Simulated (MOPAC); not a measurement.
# C2H11N4V (SMILES C[N](C)[V](=[NH])([NH2])[NH2]) at PM7-HH (COSMO thf)

What is the energy change on altering one bond length of C2H11N4V at PM7-HH (COSMO thf)? 

Program for the calculation: MOPAC 23.2.5.

4 further runs of the same task are left out: 4 set aside as unsound or not needed.

**1. Starting point**

C2H11N4V: 18 atoms, total charge 0, spin state singlet. As SMILES, `C[N](C)[V](=[NH])([NH2])[NH2]`. Geometry: relaxed at PBE0-D4/def2-TZVP. This is one conformer, not always the lowest.

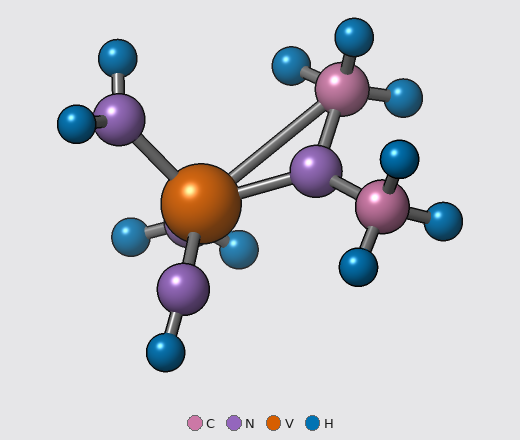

The structure, seen from a chosen angle (carbon pink, nitrogen purple, vanadium orange, hydrogen blue).

**2. The charge distribution at PM7-HH (COSMO thf)**

c2h11n4v.mop reads:

```
PM7-HH 1SCF VECTORS EPS=7.43 PI AUX(PRECISION=6) THREADS=1
C2H11N4V
C[N](C)[V](=[NH])([NH2])[NH2]
C      1.496300     0.503300     0.947800
N      0.814000    -0.207800    -0.107800
C      1.661700    -1.142100    -0.797700
V     -0.993900     0.029900    -0.186200
N     -1.564200    -1.015300    -1.295700
N     -1.226400     1.846400    -0.555300
N     -1.892700    -0.321300     1.384500
H      2.359200     1.055100     0.549700
H      1.863900    -0.182700     1.723600
H      0.832300     1.232600     1.418500
H      1.091100    -1.671200    -1.557800
H      2.090200    -1.877800    -0.102000
H      2.501600    -0.622900    -1.280600
H     -2.054200    -1.284200    -2.139700
H     -2.152600     2.249600    -0.599400
H     -0.611700     2.340200    -1.187500
H     -1.687600     0.157300     2.250900
H     -2.527100    -1.089100     1.534400
```

Started as:

```sh
$ mopac c2h11n4v.mop
```

c2h11n4v.out:

```text
MOPAC v23.2.5
PM7-HH CALCULATION RESULTS
[...]
           Empirical Formula: C2 H11 N4 V  =    18 atoms
      MOLECULAR POINT GROUP   :   C1
[...]
     SCF FIELD WAS ACHIEVED
[...]
          FINAL HEAT OF FORMATION =         44.74020 KCAL/MOL =     187.19299 KJ/MOL
          VAN DER WAALS AREA      =        160.48 SQUARE ANGSTROMS
          DIELECTRIC ENERGY       =         -0.32012 EV
          COSMO AREA              =        160.48 SQUARE ANGSTROMS
          COSMO VOLUME            =        158.14 CUBIC ANGSTROMS
          IONIZATION POTENTIAL    =          8.455474 EV
          HOMO LUMO ENERGIES (EV) =         -8.455 -0.272
          NO. OF FILLED LEVELS    =         22
          MOLECULAR WEIGHT        =        142.0772         POINT GROUP:  C1
[...]
                             CARTESIAN COORDINATES
   1    C        1.496300000     0.503300000     0.947800000
   2    N        0.814000000    -0.207800000    -0.107800000
   3    C        1.661700000    -1.142100000    -0.797700000
   4    V       -0.993900000     0.029900000    -0.186200000
   5    N       -1.564200000    -1.015300000    -1.295700000
   6    N       -1.226400000     1.846400000    -0.555300000
   7    N       -1.892700000    -0.321300000     1.384500000
   8    H        2.359200000     1.055100000     0.549700000
   9    H        1.863900000    -0.182700000     1.723600000
  10    H        0.832300000     1.232600000     1.418500000
  11    H        1.091100000    -1.671200000    -1.557800000
  12    H        2.090200000    -1.877800000    -0.102000000
  13    H        2.501600000    -0.622900000    -1.280600000
[...]
              NET ATOMIC CHARGES AND DIPOLE CONTRIBUTIONS
  ATOM NO.   TYPE          CHARGE      No. of ELECS.   s-Pop       p-Pop       d-Pop
    1          C          -0.245615        4.2456     1.04389     3.20172
    2          N          -0.564796        5.5648     1.62941     3.93538
    3          C          -0.227195        4.2272     1.04807     3.17913
    4          V           1.246248        3.7538     0.17942     0.75586     2.81848
    5          N          -0.819182        5.8192     1.69910     4.12008
    6          N          -0.874985        5.8750     1.63396     4.24102
    7          N          -0.790709        5.7907     1.61405     4.17666
    8          H           0.142866        0.8571     0.85713
    9          H           0.137506        0.8625     0.86249
   10          H           0.144175        0.8558     0.85583
   11          H           0.152828        0.8472     0.84717
   12          H           0.130312        0.8697     0.86969
[...]
 DIPOLE           X         Y         Z       TOTAL
 POINT-CHG.     1.400     0.749     1.262     2.028
 HYBRID        -0.323     0.616     0.297     0.756
 SUM            1.076     1.365     1.559     2.335
[...]
 * JOB ENDED NORMALLY *
[...]
```

Wall time 0.06 s (1 thread of Arm Neoverse N1, shared host).

Atomic charges (e):

```csv
atom,program's own
C1,-0.246
N2,-0.565
C3,-0.227
V4,+1.246
N5,-0.819
N6,-0.875
N7,-0.791
H8,+0.143
H9,+0.138
H10,+0.144
H11,+0.153
H12,+0.130
H13,+0.132
H14,+0.291
H15,+0.288
H16,+0.289
H17,+0.276
H18,+0.293
```

**3. The distorted shape**

mol.mop reads:

```
PM7-HH PI VECTORS 1SCF EPS=7.43 AUX(PRECISION=6) T=10M THREADS=1
C2H11N4V charge 0
C[N](C)[V](=[NH])([NH2])[NH2]
C      1.519555     0.321610     0.984718
N      0.837255    -0.389490    -0.070882
C      1.684955    -1.323790    -0.760782
V     -0.970645    -0.151790    -0.149282
N     -1.540945    -1.196990    -1.258782
N     -1.226400     1.846400    -0.555300
N     -1.869445    -0.502990     1.421418
H      2.382455     0.873410     0.586618
H      1.887155    -0.364390     1.760518
H      0.855555     1.050910     1.455418
H      1.114355    -1.852890    -1.520882
H      2.113455    -2.059490    -0.065082
H      2.524855    -0.804590    -1.243682
H     -2.030945    -1.465890    -2.102782
H     -2.152600     2.249600    -0.599400
H     -0.611700     2.340200    -1.187500
H     -1.664345    -0.024390     2.287818
H     -2.503845    -1.270790     1.571318
```

Started as:

```sh
$ mopac mol.mop
```

mol.out (excerpt; [...] marks lines left out):

```text
MOPAC v23.2.5
PM7-HH CALCULATION RESULTS
[...]
           Empirical Formula: C2 H11 N4 V  =    18 atoms
      MOLECULAR POINT GROUP   :   C1
[...]
     SCF FIELD WAS ACHIEVED
[...]
          FINAL HEAT OF FORMATION =         44.66157 KCAL/MOL =     186.86402 KJ/MOL
          VAN DER WAALS AREA      =        162.70 SQUARE ANGSTROMS
          DIELECTRIC ENERGY       =         -0.31926 EV
          COSMO AREA              =        162.70 SQUARE ANGSTROMS
          COSMO VOLUME            =        160.52 CUBIC ANGSTROMS
          IONIZATION POTENTIAL    =          8.498665 EV
          HOMO LUMO ENERGIES (EV) =         -8.499 -0.392
          NO. OF FILLED LEVELS    =         22
          MOLECULAR WEIGHT        =        142.0772         POINT GROUP:  C1
[...]
                             CARTESIAN COORDINATES
   1    C        1.519555000     0.321610000     0.984718000
   2    N        0.837255000    -0.389490000    -0.070882000
   3    C        1.684955000    -1.323790000    -0.760782000
   4    V       -0.970645000    -0.151790000    -0.149282000
[...]
              NET ATOMIC CHARGES AND DIPOLE CONTRIBUTIONS
  ATOM NO.   TYPE          CHARGE      No. of ELECS.   s-Pop       p-Pop       d-Pop
    1          C          -0.248454        4.2485     1.04415     3.20431
    2          N          -0.563104        5.5631     1.63089     3.93221
    3          C          -0.228703        4.2287     1.04823     3.18048
    4          V           1.349644        3.6504     0.15273     0.68243     2.81521
    5          N          -0.806704        5.8067     1.69849     4.10821
    6          N          -0.977005        5.9770     1.66247     4.31454
    7          N          -0.788807        5.7888     1.61539     4.17342
    8          H           0.146208        0.8538     0.85379
    9          H           0.140121        0.8599     0.85988
   10          H           0.144892        0.8551     0.85511
   11          H           0.154076        0.8459     0.84592
   12          H           0.132053        0.8679     0.86795
[...]
 DIPOLE           X         Y         Z       TOTAL
 POINT-CHG.     1.669    -0.999     1.629     2.537
 HYBRID        -0.356     0.834     0.236     0.937
 SUM            1.313    -0.164     1.865     2.287
[...]
 * JOB ENDED NORMALLY *
[...]
```

Run time: 0.06 s. Hardware: 1 thread of Arm Neoverse N1, shared host.

Atomic charges (e):

```csv
atom,program's own
C1,-0.248
N2,-0.563
C3,-0.229
V4,+1.350
N5,-0.807
N6,-0.977
N7,-0.789
H8,+0.146
H9,+0.140
H10,+0.145
H11,+0.154
H12,+0.132
H13,+0.135
H14,+0.293
H15,+0.271
H16,+0.272
H17,+0.278
H18,+0.297
```

**4. Summary of results**

At PM7-HH (COSMO thf):

```
                                                         quantity          value
                                       first shape: dipole moment         2.33 D
                                         first shape: HOMO energy       -8.46 eV
                                         first shape: LUMO energy       -0.27 eV
                                       first shape: HOMO–LUMO gap        8.18 eV
                                   first shape: heat of formation  44.7 kcal/mol
                                   distorted shape: dipole moment         2.29 D
                                     distorted shape: HOMO energy       -8.50 eV
                                     distorted shape: LUMO energy       -0.39 eV
                                   distorted shape: HOMO–LUMO gap        8.11 eV
                               distorted shape: heat of formation  44.7 kcal/mol
energy change with the V4–N6 bond stretched from 1.868 to 2.055 Å      -0.003 eV
```

In words: With the V4–N6 bond stretched from 1.868 to 2.055 Å the energy falls by 0.00 eV (0.3 kJ/mol). The first shape isn't relaxed at this level, so the change isn't measured from a minimum.
